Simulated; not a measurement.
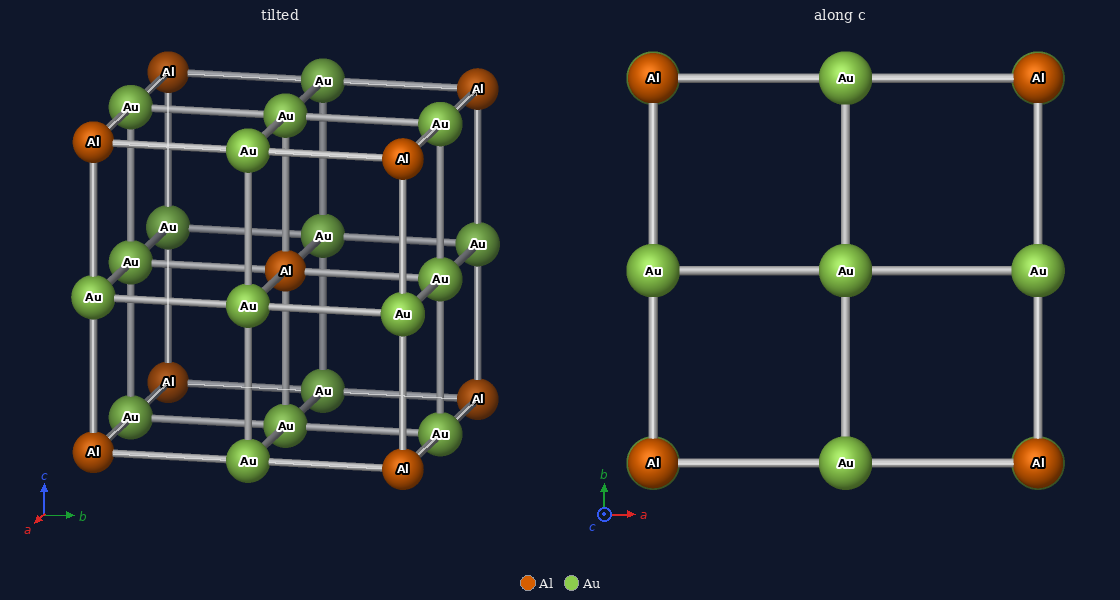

The figure gives a ball-and-stick picture of the atoms, viewed slightly off an axis and along the c axis. Lines trace the edges of the conventional unit cell. Cell: a = 5.40 Å, b = 5.40 Å, c = 5.40 Å, α = 90.00°, β = 90.00°, γ = 90.00°.

The structure was taken from a structure type filled with these elements by a generator (whether the compound takes this form wasn't checked). Earlier steps of the study may have refined or changed the cell and positions. It was run through an electronic-structure code as a DFT input.

**Notes on the structure:**

Composition: AlAu3. Symmetry: Im-3m (No. 229), body-centred cubic lattice. There are 8 atoms in the cell: 2 Al, 6 Au. Each Al has six Au in an octahedral arrangement at about 2.7 Å. Each Au atom is coordinated by four Au and two Al in an octahedral arrangement (about 2.7 Å to Au, 2.7 Å to Al). The bonds build a three-dimensional framework.

Level of theory and settings: DFT PBE, scalar-relativistic, plane waves, PAW, an energy cutoff of 420 eV, k-points about 0.14 Å⁻¹ apart, Gaussian smearing of 0.1 eV, no spin polarisation.

**How large a gap does the method give, if there is one?**

A metal: bands cross the Fermi level.

**State the Bader charges by element.**

Al +1.50 e; Au -0.50 e.

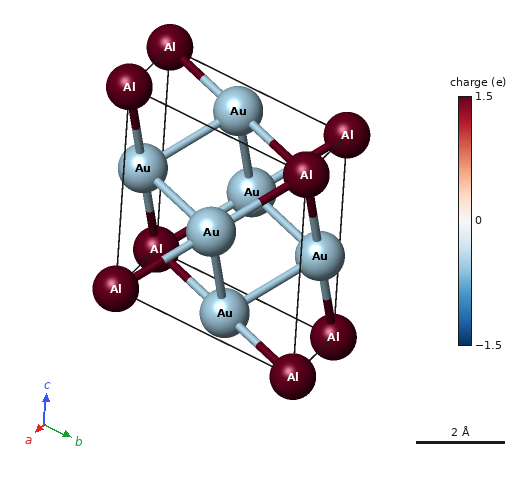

The atoms coloured by those charges. The run's cell of 4 atoms is drawn, so axes and origin can differ from the first picture.

**Has the structure come to rest?**

Yes. All forces vanish to within 0.01 eV/Å. The pressure is 0.0 GPa, close to zero.

Timing: the PBE single point behind this (4 atoms in its input) took 49 s on one thread of Arm Neoverse V2, with a peak memory of 0.48 GiB. Command: `dft run input.yaml --threads 1 --pin off --max-ram 2048MiB --backend cpu --events-out ev --progress --plain --runs-dir out`. The host was shared with other jobs. The program was a development build.
